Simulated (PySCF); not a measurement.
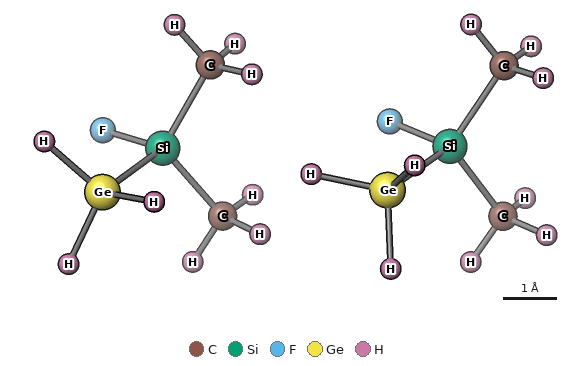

Two geometries of C₂H₉FGeSi, drawn at one scale. One is the start of a relaxation, the other its converged end. The picture is a ball-and-stick view, seen from a free direction.

These are results of PBE0-D3(BJ)/def2-SVP geometry optimisation, gas phase (PySCF), not measurements. 

Q: Which one is relaxed?

A: The left one is the relaxed one. The start comes from GFN2-xTB. Its atoms were then displaced at random by about 0.01 Å. Over 13 geometry steps the energy falls by 6.15 kcal/mol. The largest moves after the best rigid fit, 0.85 Å, are those of H atoms. Largest moves by element: H 0.85 Å, F 0.22 Å, C 0.18 Å, Si 0.07 Å, Ge 0.05 Å. Some distances before and after: Ge–H 1.485 → 1.541 Å, Ge–Si 2.342 → 2.383 Å, Ge–H 1.507 → 1.541 Å, C–Si 1.900 → 1.868 Å. Bond angles that change, for instance: Si–Ge–H 116.6° → 111.6°, H–Ge–H 103.3° → 107.6°, H–Ge–H 104.0° → 108.2°. Among other motions, groups turn about Ge–Si by about 40°.

The PBE0-D3(BJ)/def2-SVP geometry optimisation behind this (14 atoms in its input) took 3 min on one thread of Arm Neoverse N1, with a peak memory of 0.59 GiB. The host was shared with other jobs, which can slow a run.
